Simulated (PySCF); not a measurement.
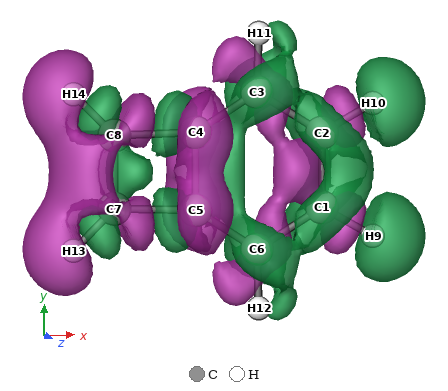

*C₈H₆, SMILES `c1ccc2c(c1)C=C2`. Change of the electron density in a uniform field of 0.21 V/Å, surfaces at ±0.0015 e/Å³ (green: gain, purple: loss).*

Method: ωB97X/6-31+G*; geometry: GFN2-xTB; program: PySCF. This is a single-reference result, which may miss multireference character in this system. No frequency check shows the geometry to be a minimum. The basis has diffuse s and p functions alone, which still leaves polarisabilities too small, most of all across bonds.

Question: Along which Cartesian direction does the field point?

Answer: Along −x: electrons gather on the +x side, against the field.

Question: How large is the response?

Answer: The induced dipole is 1.10 D (along the field); α along this axis, from the fields in both directions, is 109 bohr³ (16.1 Å³).

Question: Which atoms gain and lose the most charge?

Answer: Electrons gather most on C1 and C2 alike (Hirshfeld charge changes by −0.009 e) and leave C7 and C8 alike most (+0.009 e); 0.082 electrons are displaced in all.

The PySCF run behind this (14 atoms in its input) took 93 s of wall time on one thread of Arm Neoverse V1. The host was shared, so the time is rough.
